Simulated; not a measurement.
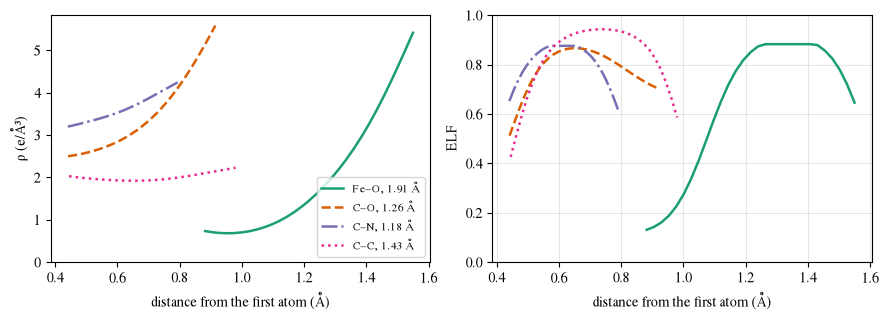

The picture shows: C18H18FeN3O6 (quartet). Total electron density and electron localisation function along straight lines between neighbouring atoms. The curves leave out the atomic cores.

Geometry: PBE-D4/def2-SVP; ⟨S²⟩ = 3.81, above the pure value of 3.75.

The calculation used UKS PBE0-D4/def2-TZVP.

Input

```
crystal:
  periodic: [false, false, false]
  atoms:
    - {symbol: Fe, position_ang: [-0.188970, 0.092507, 0.303782]}
    - {symbol: O, position_ang: [-0.103998, 0.099838, 2.231730]}
    - {symbol: C, position_ang: [0.934764, -0.037776, 2.953820]}
    - {symbol: C, position_ang: [0.709119, -0.075671, 4.442416]}
    - {symbol: C, position_ang: [2.270004, -0.146793, 2.443732]}
    - {symbol: C, position_ang: [3.339379, -0.316429, 3.372876]}
    - {symbol: N, position_ang: [4.221292, -0.458051, 4.138370]}
    - {symbol: C, position_ang: [2.588184, -0.051523, 1.052178]}
    - {symbol: C, position_ang: [4.027315, -0.119462, 0.613546]}
    - {symbol: O, position_ang: [1.727089, 0.097353, 0.124365]}
    - {symbol: H, position_ang: [1.033850, -1.055434, 4.849483]}
    - {symbol: H, position_ang: [1.320579, 0.694897, 4.953421]}
    - {symbol: H, position_ang: [-0.362040, 0.079717, 4.659201]}
    - {symbol: H, position_ang: [4.502666, -1.050417, 0.983347]}
    - {symbol: H, position_ang: [4.082155, -0.076882, -0.488219]}
    - {symbol: H, position_ang: [4.603165, 0.721762, 1.050795]}
    - {symbol: O, position_ang: [-2.092624, 0.123470, 0.419435]}
    - {symbol: C, position_ang: [-2.888980, 1.005529, -0.052000]}
    - {symbol: C, position_ang: [-4.337795, 0.598109, -0.144949]}
    - {symbol: C, position_ang: [-2.497384, 2.318976, -0.452410]}
    - {symbol: C, position_ang: [-3.500131, 3.185232, -0.977278]}
    - {symbol: N, position_ang: [-4.323394, 3.901845, -1.417451]}
    - {symbol: C, position_ang: [-1.165713, 2.846034, -0.258775]}
    - {symbol: C, position_ang: [-0.897232, 4.288410, -0.609791]}
    - {symbol: O, position_ang: [-0.213014, 2.162932, 0.209172]}
    - {symbol: H, position_ang: [-4.973125, 1.266434, 0.471196]}
    - {symbol: H, position_ang: [-4.697970, 0.696521, -1.189300]}
    - {symbol: H, position_ang: [-4.452563, -0.446180, 0.194784]}
    - {symbol: H, position_ang: [-1.559979, 4.965119, -0.033131]}
    - {symbol: H, position_ang: [0.160385, 4.527066, -0.400714]}
    - {symbol: H, position_ang: [-1.120679, 4.473057, -1.680502]}
    - {symbol: O, position_ang: [-0.073466, -1.971767, 0.282705]}
    - {symbol: C, position_ang: [0.216943, -2.711507, -0.701351]}
    - {symbol: C, position_ang: [0.490972, -4.170314, -0.429385]}
    - {symbol: C, position_ang: [0.292004, -2.227565, -2.057064]}
    - {symbol: C, position_ang: [0.638557, -3.148488, -3.088946]}
    - {symbol: N, position_ang: [0.930181, -3.910059, -3.937573]}
    - {symbol: C, position_ang: [-0.017695, -0.883022, -2.432657]}
    - {symbol: C, position_ang: [-0.006216, -0.493370, -3.889174]}
    - {symbol: O, position_ang: [-0.321912, 0.044391, -1.610302]}
    - {symbol: H, position_ang: [-0.222551, -4.812744, -0.984623]}
    - {symbol: H, position_ang: [1.503082, -4.451505, -0.785632]}
    - {symbol: H, position_ang: [0.404838, -4.364798, 0.654181]}
    - {symbol: H, position_ang: [-0.658511, -1.162835, -4.484708]}
    - {symbol: H, position_ang: [-0.338249, 0.554454, -3.995673]}
    - {symbol: H, position_ang: [1.017689, -0.601072, -4.302936]}
basis:
  gaussian: {orbitals: def2-TZVP, fitting: {mean_field: def2-universal-jkfit}, initial_orbitals: start.molden}
magnetization: {spin_polarized: true, initial_magnetization: 3}
hamiltonian: {xc: pbe0, dispersion: d4}
scf: {omitted_lower_state_checks: [starts]}
output: {orbitals: {seedname: orbitals}}
```

Run with:

```sh
dft run in.yaml --threads 2 --pin off --events-out ev --progress --plain --max-ram 22528MiB --backend cuda --devices 0, --max-vram 18GiB
```

Question: What can be read from the curves?

Answer: Fe–O (1.91 Å): ρ is about 0.68 e/Å³ halfway; the ELF peaks at about 0.90 in the valence shell of O, 0.6 Å from its nucleus, and is about 0.20 at the midpoint.
C–O (1.26 Å): the density is about 3 e/Å³ at the midpoint; the ELF peaks at about 0.85 between the atoms; a polar covalent bond.
C–N (1.18 Å): ρ at the midpoint is about 3.5 e/Å³; the ELF peaks at about 0.90 between the atoms; a short, multiple covalent bond.
C–C (1.43 Å): ρ is about 1.9 e/Å³ halfway; the ELF peaks at about 0.95 between the atoms (localised, covalent bonding).

Timing: the PBE0-D4/def2-TZVP single point behind this (46 atoms in its input) needed 17 s of wall time on one NVIDIA H100 GPU, with 2 threads of AMD EPYC 7R13. The host and GPU were shared, and the program was a development build.
